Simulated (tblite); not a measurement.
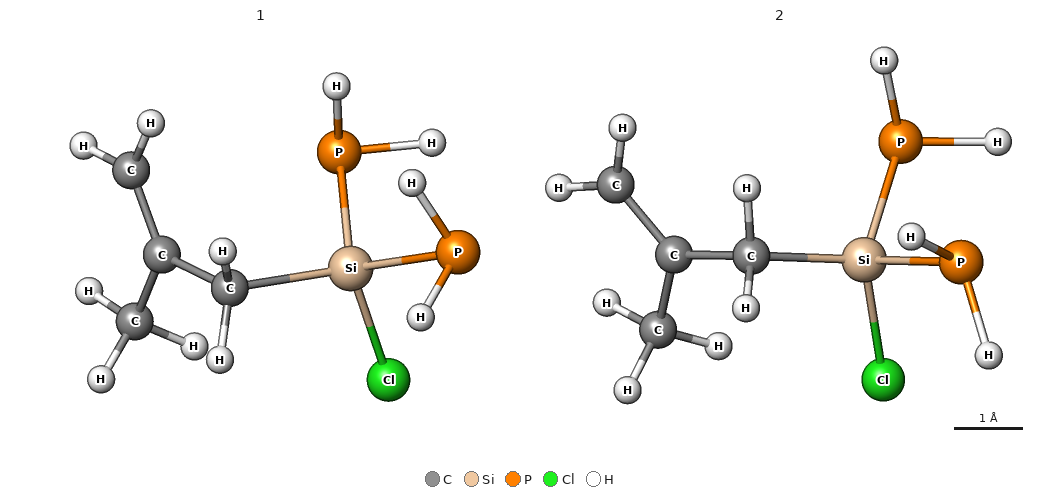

Two geometries of C4H11ClP2Si, drawn at one scale. One is the start of a relaxation, the other its converged end. The picture is a ball-and-stick view, seen from a free direction.

Computed with GFN2-xTB geometry optimisation, gas phase (tblite). 

### Which one is relaxed?

Structure 1 is the relaxed one. After 166 geometry steps the energy has fallen by 1.505 eV. The atom that moves furthest after the best rigid fit is an H atom (1.08 Å). By element the largest moves are H 1.08 Å, P 0.66 Å, C 0.55 Å, Cl 0.38 Å, Si 0.19 Å. Near-neighbour distances that change, for instance: C–Si 1.824 → 1.935 Å, H–P 1.474 → 1.386 Å, H–P 1.454 → 1.386 Å, P–Si 2.194 → 2.263 Å. Among the angles between lasting bonds that change: Si–P–H 109.9° → 94.2°, Si–P–H 108.3° → 94.3°, H–P–H 105.4° → 92.0°. Among other motions, groups turn about P–Si by about 50°, C–Si by about 35°, C–C by about 30°.

The GFN2-xTB geometry optimisation behind this (19 atoms in its input) took 2.9 s on one thread of AMD EPYC 7R43, with a peak memory of 0.18 GiB. The host was shared with other jobs.
